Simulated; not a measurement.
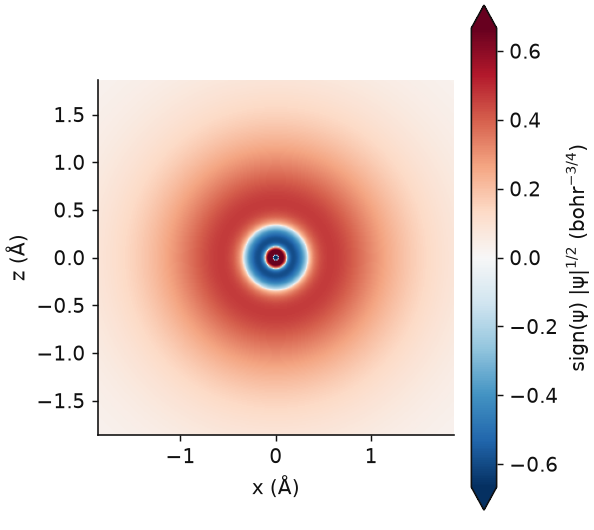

Fig. 1: The 4s orbital of up spin. In the xz plane through the nucleus, the colour gives the signed square root of ψ. (1 bohr = 0.529 Å.) The radial function comes from the spherical calculation and is multiplied by a real spherical harmonic; the overall sign is chosen so that the largest lobe of P(r) is positive; at the scalar-relativistic level it is the large component. It has no angular node and 3 radial nodes, at r = 0.0531, 0.216 and 0.643 bohr; only the outer 2 can be made out at this scale. The outermost maximum of P² lies at 1.32 bohr, ⟨r⟩ = 1.52 bohr, 90 % of the charge lies within 2.23 bohr, and the eigenvalue is −38.2 eV, with 1 electron in the shell for this spin.

Atomic calculation, with input and output: Kr⁺

The krypton ion Kr⁺ in the configuration [Ar] 3d10 4s2 4p4 4d1 (high spin). Computed at this level: scalar-relativistic Kohn-Sham, PBE, spin-polarised, spherical densities, finite nucleus (the in-house radial solver).

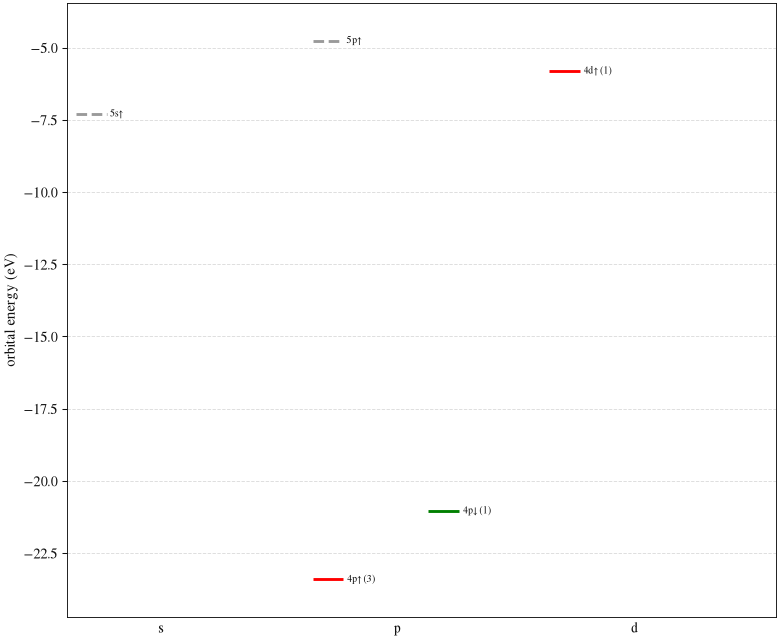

Fig. 2: The outer levels are drawn (occupations in brackets, up spins at the left of each column and down spins at the right, empty levels dashed). The highest occupied level is 4d up at −5.81 eV. From the top down the occupied levels run 4d up (−5.81 eV), 4p down (−21.0 eV), 4p up (−23.4 eV). The lowest empty level drawn is 5s up at −7.30 eV, below the highest occupied one, so this filling isn't the aufbau one. The largest exchange splitting (down less up) among the shells drawn in both spins is that of 4p, 2.37 eV. The order isn't aufbau: the empty 5s up level lies under the highest occupied one.

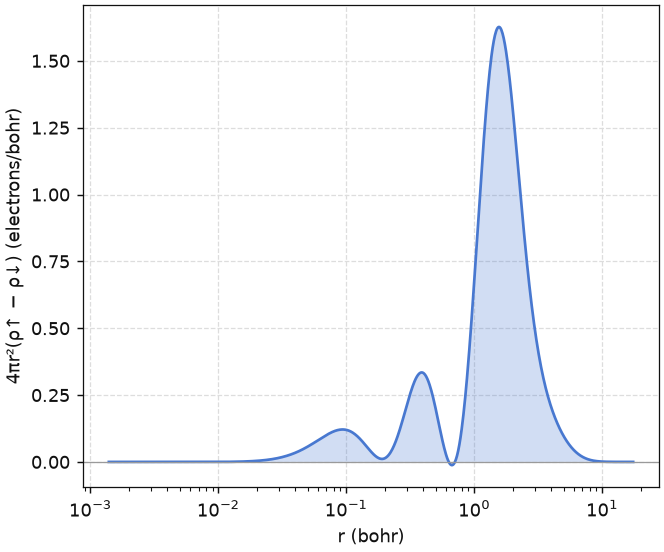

Fig. 3: The radial spin density. The curve integrates to 3 unpaired electrons, held by 4p (+2) and 4d (+1). Its largest value, 1.63 electrons/bohr, lies near r = 1.6 bohr. Regions of the opposite sign are negligible.

These pictures come from the run below.

The input:
```
Z 36
configuration [Ar] 3d10 4s2 4p4 4d1 5s0 5p0
relativity scalar-relativistic
functional pbe,pbe
spin polarised
nucleus finite rms 4.1884 fm
c 137.035999084
```

Energies in input and log are in hartree, lengths in bohr (the nuclear radius in fm).

Output:
```
1s      1   1.0000        -520.93233438
2s      1   1.0000         -69.12397986
2p      1   3.0000         -61.18968392
3s      1   1.0000         -10.30340503
3p      1   3.0000          -7.77623127
3d      1   5.0000          -3.59396216
4s      1   1.0000          -1.40478617
4p      1   3.0000          -0.86043425
4d      1   1.0000          -0.21341074
5s      1   0.0000          -0.26810570
5p      1   0.0000          -0.17485290
1s      2   1.0000        -520.92648535
2s      2   1.0000         -69.11952263
2p      2   3.0000         -61.18319468
3s      2   1.0000         -10.29508330
3p      2   3.0000          -7.76693463
3d      2   5.0000          -3.58239422
4s      2   1.0000          -1.32054063
4p      2   1.0000          -0.77320518
4d      2   0.0000          -0.14978104
5s      2   0.0000          -0.22134353
5p      2   0.0000          -0.12989062
Etot -2789.1642343990748
Ekin 2852.985881353513
Encl -6707.68404111328
Eh 1161.5092104878304
Exc -95.97528512713833
err 5.51449339101981e-09
it 15
```

Slater integrals of the outer shells (hartree):

```
 integral   value
F0(4d,4d)  0.2831
F2(4d,4d)  0.1381
F4(4d,4d)  0.0881
F0(4d,4p)  0.3511
F2(4d,4p)  0.1480
G1(4d,4p)  0.1670
G3(4d,4p)  0.0999
F0(4d,4s)  0.3621
G2(4d,4s)  0.1020
F0(4d,3d)  0.3927
F2(4d,3d)  0.0450
F4(4d,3d)  0.0170
G0(4d,3d)  0.0143
G2(4d,3d)  0.0148
G4(4d,3d)  0.0108
F0(4d,5s)  0.2352
G2(4d,5s)  0.0831
F0(4p,4p)  0.5092
F2(4p,4p)  0.2675
F0(4p,4s)  0.5461
```

Key numbers:

```
                       quantity                      value
                        outcome                  converged
                   total energy         −2789.1642 hartree
                 kinetic energy          2852.9859 hartree
        electron–nucleus energy         −6707.6840 hartree
                 Hartree energy          1161.5092 hartree
    exchange–correlation energy         −95.975285 hartree
radius at density 0.001 e/bohr³                  4.13 bohr
                 SCF iterations                         15
                       hardware  1 CPU thread, shared host
```

The run behind this took 0.28 s (wall time) on one thread (processor not recorded).
